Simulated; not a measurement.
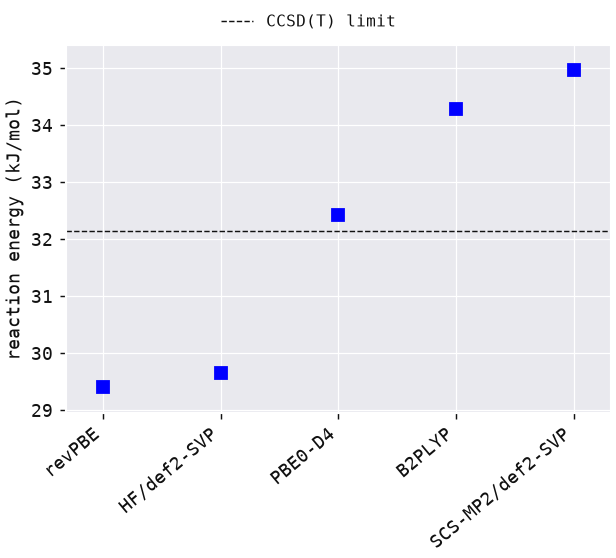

Electronic reaction energy of CdSiNH₅O ([NH2][Cd][O][SiH3]) + Al₂H₄O ([OH][AlH][AlH2]) → CdSiH₄O₂ ([OH][Cd][O][SiH3]) + Al₂NH₅ ([NH2][AlH][AlH2]) (SMILES in brackets) at several levels (functionals in def2-TZVPP unless a basis is named), isolated molecules at PBE0-D4 triple-zeta geometries, minima by their frequencies, no zero-point or thermal terms. The line is frozen-core CCSD(T) at the basis limit (MP2 extrapolated from triple and quadruple zeta, plus CCSD(T) less MP2 in a smaller set). B2PLYP holds a correlation term that converges slowly with the basis, so part of the distance to the limit is basis error. No dispersion term is added to revPBE and B2PLYP. The distance of HF/def2-SVP and SCS-MP2/def2-SVP to the limit includes basis error. Core potentials past Kr.

Which level comes closest to the line (CCSD(T) limit), and which misses most?

Answer. Closest PBE0-D4 (32.4 kJ/mol), against 32.1 kJ/mol; farthest SCS-MP2/def2-SVP (35.0 kJ/mol).

Give the values.

Answer.
```tsv
level	kJ/mol	less CCSD(T) limit
revPBE	29.4	−2.7
HF/def2-SVP	29.7	−2.5
PBE0-D4	32.4	0.3
B2PLYP	34.3	2.2
SCS-MP2/def2-SVP	35.0	2.8
CCSD(T) limit	32.1	0.0
```

Known limits of this run: outer-core shells are correlated without core-valence functions, which makes the correlated values less sure; one conformer of each flexible molecule.
